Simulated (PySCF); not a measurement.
The calculation's input:

```
{"job": {"kind": "nmr", "xc": "PBE0", "basis": "pcSseg-1"}, "charge": 0, "multiplicity": 1}
C     -2.466960    -1.308483    -0.481671
Si    -1.126504     0.022010    -0.376498
C     -1.371273     0.966349     1.289079
O     -0.542230     1.093270     2.157293
O      0.247527    -0.808937    -0.508507
C      1.596974    -0.512836    -0.467505
C      2.203268     0.174060     0.714945
C      2.104060     0.888338    -0.602606
H     -2.375733    -2.042306     0.313881
H     -3.453042    -0.861545    -0.412507
H     -2.410613    -1.839238    -1.425968
H     -1.275541     1.063479    -1.405373
H     -2.373895     1.423387     1.448397
H      2.154793    -1.310607    -0.946499
H      1.534710     0.485089     1.502100
H      3.172115    -0.155938     1.056331
H      3.001696     1.054474    -1.178114
H      1.371888     1.675751    -0.688435
```

Command:

```sh
OMP_NUM_THREADS=1 python probes_run.py task.json out
```

Geometry: GFN2-xTB.

All numbers below come from PBE0/pcSseg-1, SCF density, gas phase, non-relativistic in PySCF 2.14.0.

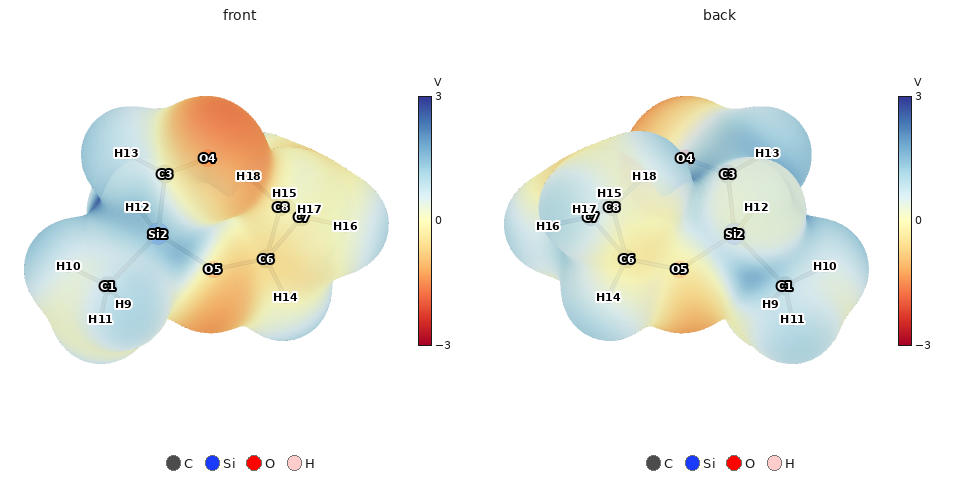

C$_{5}$H$_{10}$O$_{2}$Si. The molecular electrostatic potential painted on the density surface at 0.004 e/bohr³, seen from the front and from behind; red is negative and blue positive.

Q: Which sites attract a positive test charge, and which a negative one?

A: A positive charge is drawn to the negative regions and a negative charge to the positive ones. The most negative region (about −1.7 V) lies over O4, the most positive (about +2.3 V) over Si2. O4 is a likely acceptor of a hydrogen bond.

Q: What dipole moment does the calculation give?

A: Its dipole moment is 1.87 D.

The PBE0/pcSseg-1 NMR shielding run behind this (18 atoms in its input) needed 72 s on one thread of Arm Neoverse N1, with a peak memory of 0.85 GiB. The host was shared with other jobs.
